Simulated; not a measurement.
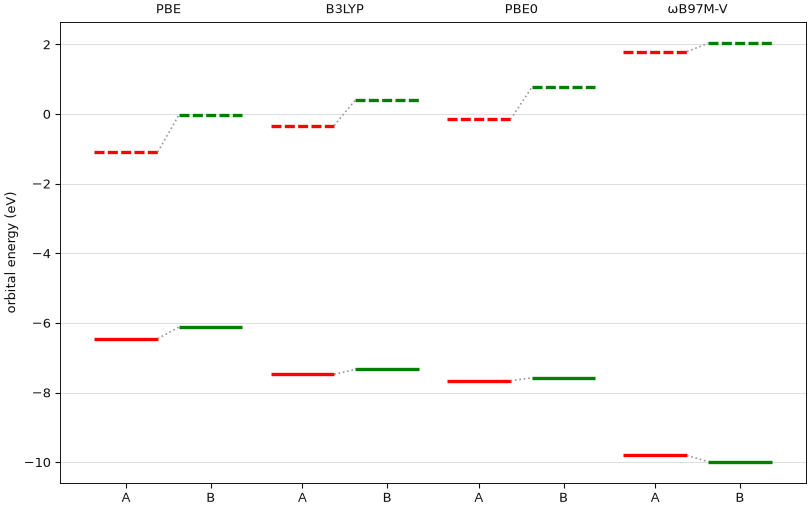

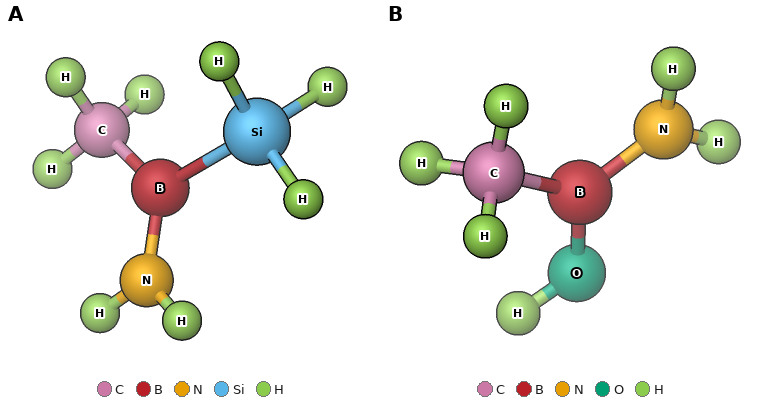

One change: A, CH₈BNSi (SMILES CB(N)[SiH3]), becomes B, CH₆BNO (SMILES CB(N)O). SiH₃ on B is replaced by OH. HOMO (solid) and LUMO (dashed) computed in def2-TZVPP at PBE0-D4/def2-TZVP geometries, both minima by their frequencies, gas phase. Empty levels above zero depend strongly on the basis.

Q: What does the change do to HOMO and LUMO?

A: PBE: the HOMO rises by 0.33 eV, the LUMO rises by 1.07 eV, and the separation goes from 5.36 to 6.10 eV. B3LYP: the HOMO rises by 0.14 eV, the LUMO rises by 0.73 eV, and the separation goes from 7.15 to 7.74 eV. PBE0: the HOMO rises by 0.08 eV, the LUMO rises by 0.91 eV, and the separation goes from 7.51 to 8.34 eV. ωB97M-V: the HOMO falls by 0.18 eV, the LUMO rises by 0.24 eV, and the separation goes from 11.60 to 12.02 eV.

Q: Do the functionals agree on the effect?

A: Not on every direction; the HOMO shift lies between −0.18 and 0.33 eV and the LUMO shift between 0.24 and 1.07 eV, while the separations themselves differ by up to 6.2 eV between functionals.
